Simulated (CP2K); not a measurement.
**BSiH7O (SMILES [BH3-][OH+][SiH3]), step by step**

Aim: a geometry optimisation (PM6), then vibrational wavenumbers of BSiH7O. 

The calculation is run with CP2K 2026.2.

3 further runs of the same task are left out: 3 set aside as unsound or not needed.

## Step 1: The structure to begin with

BSiH7O: 10 atoms, total charge 0, spin state singlet. SMILES: `[BH3-][OH+][SiH3]`. All atoms were displaced at random from a relaxed shape. The run starts from this shape.

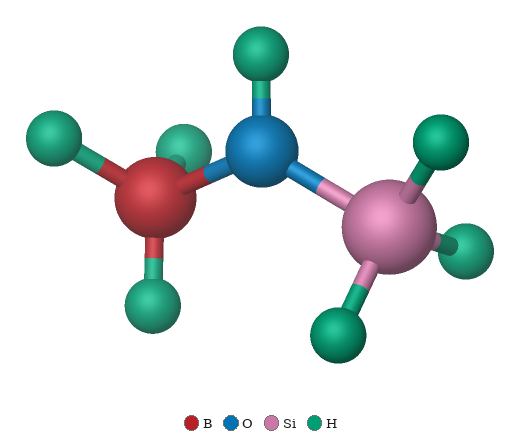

Viewed from a chosen angle; boron red, oxygen blue, silicon pink, hydrogen teal.

## Step 2: A geometry optimisation at PM6 (run 1)

molecule.inp

```
&GLOBAL
  PROJECT_NAME molecule
  RUN_TYPE GEO_OPT
  PRINT_LEVEL LOW
&END GLOBAL

&FORCE_EVAL
  METHOD Quickstep
  &DFT
    &QS
      METHOD PM6
      EPS_DEFAULT 1.0E-10
      &SE
        &COULOMB
          CUTOFF [angstrom] 50
          RC_RANGE [angstrom] 0
        &END COULOMB
        &EXCHANGE
          CUTOFF [angstrom] 50
          RC_RANGE [angstrom] 0
        &END EXCHANGE
      &END SE
    &END QS
    &POISSON
      PERIODIC NONE
      POISSON_SOLVER ANALYTIC
    &END POISSON
    &SCF
      SCF_GUESS ATOMIC
      EPS_SCF 1.0E-07
      MAX_SCF 100
      &DIAGONALIZATION
        ALGORITHM STANDARD
      &END DIAGONALIZATION
      &MIXING
        METHOD DIRECT_P_MIXING
        ALPHA 0.4
      &END MIXING
    &END SCF
    &PRINT
      &MOMENTS
        PERIODIC F
        REFERENCE COM
        MAX_MOMENT 1
      &END MOMENTS
      &MULLIKEN OFF
      &END MULLIKEN
      &HIRSHFELD OFF
      &END HIRSHFELD
    &END PRINT
  &END DFT
  &SUBSYS
    &CELL
      ABC 20 19.8 19.5
      PERIODIC NONE
    &END CELL
    &COORD
      B     -1.111801     0.694316    -0.667392
      O      0.402975     0.177955    -0.348615
      Si     0.903308    -0.746326     0.930714
      H     -1.544071    -0.088854    -1.435639
      H     -0.919414     1.799986    -1.354956
      H     -1.685113     0.783658     0.328287
      H      0.890730     0.122881    -1.256326
      H      0.219798    -1.993692     0.911672
      H      0.562814     0.068103     2.023786
      H      2.282717    -0.834651     0.681055
    &END COORD
    &TOPOLOGY
      &CENTER_COORDINATES
      &END CENTER_COORDINATES
    &END TOPOLOGY
  &END SUBSYS
&END FORCE_EVAL

&MOTION
  &GEO_OPT
    OPTIMIZER BFGS
    MAX_ITER 100
    MAX_FORCE 1.0E-04
    RMS_FORCE 6.7E-05
  &END GEO_OPT
  &PRINT
    &TRAJECTORY
      &EACH
        GEO_OPT 1
      &END EACH
    &END TRAJECTORY
    &FORCES ON
      &EACH
        GEO_OPT 1
      &END EACH
    &END FORCES
    &RESTART OFF
    &END RESTART
    &RESTART_HISTORY OFF
    &END RESTART_HISTORY
  &END PRINT
&END MOTION
```

On the command line:

```
$ OMP_NUM_THREADS=1 cp2k.psmp molecule.inp > molecule.out
```

Log:

```text
CP2K| version string:                                       CP2K version 2026.2
[...]
 GLOBAL| Method name                                                        CP2K
[...]
 GLOBAL| Run type                                                        GEO_OPT
[...]
                             - Atoms:                                         10
[...]
                             - Spherical basis functions:                     24
[...]
 Number of electrons:                                                         20
[...]
     1 P_Mix/Diag. 0.40E+00    0.0     0.74165731       -14.0076902338 -1.40E+01
[...]
  *** SCF run converged in    22 steps ***
[...]
 ENERGY| Total FORCE_EVAL ( QS ) energy [hartree]            -18.917605438458093
[...]
 OPT| Step number                                                              0
[...]
 OPT| Total energy [hartree]                                      -18.9176054385
[...]
 OPT| Step number                                                             40
[...]
 OPT| Total energy [hartree]                                      -18.9395306757
[...]
 OPT| Step number                                                             41
[...]
 OPT| Total energy [hartree]                                      -18.9395307082
[...]
 ***                    GEOMETRY OPTIMIZATION COMPLETED                      ***
[...]
     8 DIIS/Diag.  0.68E-07    0.0     0.00000009       -18.9395307082 -1.10E-13
  *** SCF run converged in     8 steps ***
  Core-core repulsion energy [eV]:                            940.17602585742077
  Core Hamiltonian energy [eV]:                              -808.86275283971554
  Two-electron integral energy [eV]:                        -1293.36822636300826
  Electronic energy [eV]:                                   -1455.54686602121956
  Total energy [eV]:                                         -515.37084016379890
  Atomic reference energy [eV]:                               512.80383600543939
  Heat of formation [kcal/mol]:                               -59.19652686866253
[...]
 SE_DIPOLE| Moment [Debye]         -4.03401727       1.60573285      -0.86646399
 SE_DIPOLE| Derivative [a.u.]       0.00000000       0.00000000       0.00000000
 ENERGY| Total FORCE_EVAL ( QS ) energy [hartree]            -18.939530708197545
[...]
```

It took 1.1 s on 1 thread of Arm Neoverse V1, shared host.

Step by step:

```csv
step,energy from the first frame kept (eV),largest force (eV/Å)
1,0.0000,1.9638
3,-0.1112,0.4239
5,-0.1244,0.0981
7,-0.1286,0.1360
9,-0.1317,0.0674
11,-0.1337,0.0600
13,-0.1350,0.0684
15,-0.1370,0.0714
17,-0.1392,0.0510
19,-0.1409,0.0748
21,-0.1428,0.0686
23,-0.1439,0.1040
25,-0.1454,0.0335
27,-0.1465,0.0346
29,-0.1467,0.0100
31,-0.1467,0.0100
33,-0.1467,0.0086
35,-0.1468,0.0093
37,-0.1468,0.0164
39,-0.1469,0.0066
41,-0.1469,0.0018
42,-0.1469,0.0018
```

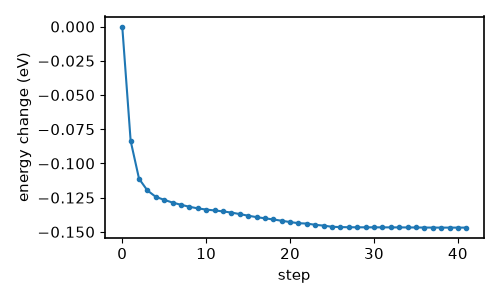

Energy along the run.

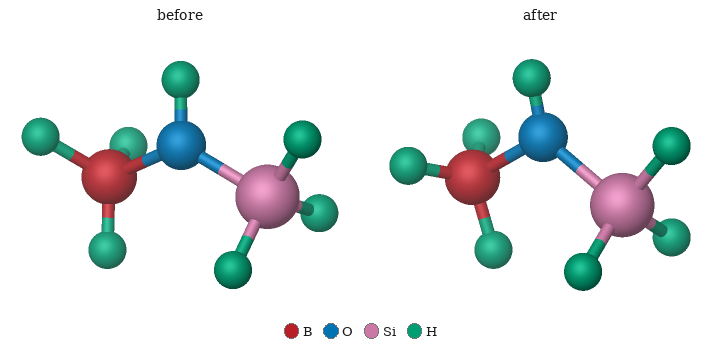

Before and after, at one scale.

After the run. Bond lengths: B1–O2 1.615 Å, O2–Si3 1.753 Å, B1–H4 1.190 Å, B1–H5 1.190 Å, B1–H6 1.194 Å, O2–H7 0.959 Å, Si3–H8 1.465 Å, Si3–H9 1.465 Å, Si3–H10 1.468 Å. Some angles: B1–O2–Si3 117.5°, B1–O2–H7 109.6°, Si3–O2–H7 132.9°, O2–B1–H4 102.9°, O2–B1–H5 102.9°, O2–B1–H6 103.0°, O2–Si3–H8 109.1°, O2–Si3–H9 109.1°, O2–Si3–H10 100.6°, H4–B1–H5 116.1°.

## Step 3: Vibrational wavenumbers at PM6 (run 2)

molecule.xyz

```xyz
10

B      8.603622    10.631077     8.711810
O     10.116949    10.092826     8.879100
Si    10.544890     9.340212    10.403944
H      8.197009     9.997804     7.790269
H      8.755544    11.795549     8.520532
H      8.103578    10.359920     9.761820
H     10.610745    10.265742     8.075893
H      9.725499     8.141102    10.594284
H     10.403853    10.323023    11.480817
H     11.952195     9.004528    10.153456
```

cp2k_ase.py

```python
import numpy as np
from ase.io import read
from ase.calculators.cp2k import CP2K
from ase.vibrations import Vibrations
from ase.thermochemistry import IdealGasThermo

atoms = read("molecule.xyz")
atoms.set_cell([19.8, 19.7, 19.7])
atoms.center()
template = """
&FORCE_EVAL
    METHOD QUICKSTEP
    &DFT
        ! Quickstep
        &QS
            METHOD PM6
            EPS_DEFAULT 1.0E-10
            &SE
                &COULOMB
                    CUTOFF [angstrom] 50
                    RC_RANGE [angstrom] 0
                &END COULOMB
                &EXCHANGE
                    CUTOFF [angstrom] 50
                    RC_RANGE [angstrom] 0
                &END EXCHANGE
            &END SE
        &END QS
        &POISSON
            PERIODIC NONE
            POISSON_SOLVER ANALYTIC
        &END POISSON
        &SCF
            SCF_GUESS ATOMIC
            EPS_SCF 1.0E-08
            MAX_SCF 100
            &DIAGONALIZATION
                ALGORITHM STANDARD
            &END DIAGONALIZATION
            &MIXING
                METHOD DIRECT_P_MIXING
                ALPHA 0.4
            &END MIXING
        &END SCF
        &PRINT
            &MOMENTS
                PERIODIC F
                REFERENCE COM
                MAX_MOMENT 1
            &END MOMENTS
            &MULLIKEN OFF
            &END MULLIKEN
            &HIRSHFELD OFF
            &END HIRSHFELD
        &END PRINT
    &END DFT
    &SUBSYS
    &END SUBSYS
&END FORCE_EVAL
"""
cp2k = CP2K(command="cp2k.psmp -s", label="mol", inp=template, basis_set=None, basis_set_file=None, potential_file=None, pseudo_potential=None, xc=None, cutoff=None, max_scf=None, charge=None, uks=False,
            force_eval_method=None, print_level="LOW", poisson_solver=None, stress_tensor=False)
atoms.calc = cp2k
energy = atoms.get_potential_energy()
print(f"energy {energy:.6f} eV")
vib = Vibrations(atoms, delta=0.01)
vib.run()
vib.summary()
modes = vib.get_energies()[-24:]
thermo = IdealGasThermo(vib_energies=modes, potentialenergy=energy, atoms=atoms, geometry="nonlinear", symmetrynumber=1, spin=0, ignore_imag_modes=True)
thermo.get_gibbs_energy(temperature=500, pressure=101325.0)
```

On the command line:

```
$ OMP_NUM_THREADS=1 python cp2k_ase.py
```

Log:

```text
energy -515.370840 eV
---------------------
  #    meV     cm^-1
---------------------
  0    1.0i      7.8i
  1    0.5i      4.1i
  2    0.4i      3.6i
  3    0.0       0.1
  4    0.0       0.2
  5    0.1       0.5
  6   14.1     113.8
  7   17.6     142.1
  8   18.2     146.5
  9   49.5     399.1
 10   65.0     523.9
 11   66.7     537.9
 12   83.0     669.5
 13   88.9     717.2
 14  106.9     862.2
 15  108.1     871.9
 16  111.2     897.0
 17  113.2     912.6
 18  113.8     917.7
 19  134.7    1086.7
 20  137.1    1105.6
 21  137.8    1111.2
 22  142.3    1148.0
 23  261.8    2111.5
 24  264.3    2131.4
 25  264.4    2132.5
 26  301.0    2427.6
 27  347.4    2802.3
 28  360.4    2906.9
 29  363.2    2929.0
---------------------
Zero-point energy: 1.835 eV
Enthalpy components at T = 500.00 K:
===============================
Enthalpy components at T = 500.00 K:
===============================
E_pot               -515.371 eV
E_ZPE                  1.835 eV
Cv_trans (0->T)        0.065 eV
Cv_rot (0->T)          0.065 eV
Cv_vib (0->T)          0.264 eV
-------------------------------
U                   -513.142 eV
===============================
(C_v -> C_p)           0.043 eV
-------------------------------
H                   -513.099 eV
===============================

Entropy components at T = 500.00 K and P = 101325.0 Pa:
=================================================
{"":15s}{"S":13s}     {"T*S:13s}
S_trans (1 bar)    0.0017730 eV/K        0.886 eV
S_rot              0.0010980 eV/K        0.549 eV
S_elec             0.0000000 eV/K        0.000 eV
S_vib              0.0009743 eV/K        0.487 eV
S (1 bar -> P)    -0.0000011 eV/K       -0.001 eV
-------------------------------------------------
S                  0.0038441 eV/K        1.922 eV
=================================================

Free energy components at T = 500.00 K and P = 101325.0 Pa:
=======================
    H       -513.099 eV
 -T*S         -1.922 eV
-----------------------
    G       -515.021 eV
=======================
```

mol.out:

```text
CP2K| version string:                                       CP2K version 2026.2
 CP2K| Input file name                                                   mol.inp

 GLOBAL| Basis set file name                                           BASIS_SET
 GLOBAL| Potential file name                                           POTENTIAL
 GLOBAL| Coordinate file name                                      __STD_INPUT__
 GLOBAL| Method name                                                        CP2K
 GLOBAL| Project name                                                        mol
 GLOBAL| Run type                                                   ENERGY_FORCE
 GLOBAL| FFT library                                                       FFTW3
 GLOBAL| Diagonalization library                                       ScaLAPACK
 GLOBAL| Global print level                                                  LOW
 GLOBAL| Total number of message passing processes                             1
 GLOBAL| Number of threads for this process                                    1
 GLOBAL| CPU model name                                                  UNKNOWN

 GENERATE|  Preliminary Number of Bonds generated:                             0
 GENERATE|  Achieved consistency in connectivity generation.

 *** WARNING in qs_kind_types.F:2264 :: Information provided in the input ***
[... 99 lines left out ...]
  Total energy [eV]:                                         -515.37084016277640
[... 22 lines left out ...]
  Step     Update method      Time    Convergence         Total energy    Change
[... 31 lines left out ...]
 SE_DIPOLE| Moment [Debye]         -4.00751448       1.58720313      -0.85351510
[... 48 lines left out ...]
 SE_DIPOLE| Dipole type                                             non-periodic
[... 45 lines left out ...]
  Total energy [eV]:                                         -515.36870611752533
[... 22 lines left out ...]
  Step     Update method      Time    Convergence         Total energy    Change
[... 33 lines left out ...]
 SE_DIPOLE| Moment [Debye]         -4.01863492       1.61574288      -0.86210518
[... 56 lines left out ...]
 SE_DIPOLE| Dipole type                                             non-periodic
[... 44 lines left out ...]
  Total energy [eV]:                                         -515.36853580853563
[... 22 lines left out ...]
  Step     Update method      Time    Convergence         Total energy    Change
[... 27 lines left out ...]
  *** SCF run converged in    25 steps ***

  Core-core repulsion energy [eV]:                            940.52164114303253
  Core
```

Wall time 3.9 s (1 thread of Arm Neoverse V1, shared host).

## Step 4: What came out

```
                                                          quantity             value
                               run 1, PM6: total energy at the end      -18.93953 Eh
                                         run 1, PM6: dipole moment            4.43 D
                                     run 1, PM6: heat of formation    -59.2 kcal/mol
                            run 2, PM6: lowest harmonic wavenumber          114 cm⁻¹
                           run 2, PM6: highest harmonic wavenumber         2929 cm⁻¹
                                     run 2, PM6: zero-point energy      177.1 kJ/mol
run 2, PM6: ideal-gas entropy at 500 K (symmetry number 1 as used)  88.6 cal/(mol K)
```

In words: The optimisation (run 1, PM6) took 41 steps. All 24 modes (run 2, PM6) are real, so the shape is a minimum at this level.
